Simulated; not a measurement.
# States layer by layer in 12 layers of HfO₂(110)

The density of states of 12 layers of HfO₂(110), projected onto the atoms of each layer (PBEsol, 8 × 6 k-points in the plane). Symbols along the top name the layers, the dashed line is the valence edge. The brightest or darkest 1 % of values share one colour.

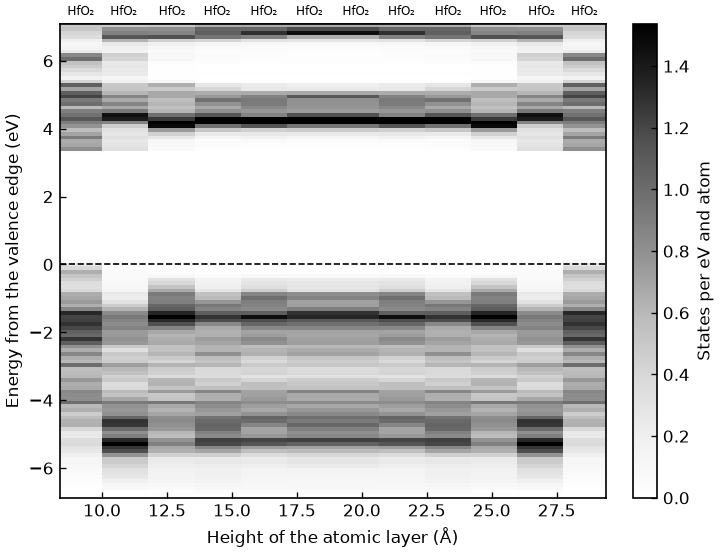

On this mesh of k-points the gap is 3.21 eV, and no layer has states in it. Spin–orbit coupling is left out.

Values given without a source come from calculations.

Cost of the run (SCF and DOS, PBEsol, HfO2, 36 atoms, k-mesh 8×6×1, cutoff 420 eV): 4.9 min of wall time on 4 threads of Arm Neoverse V1, shared host.
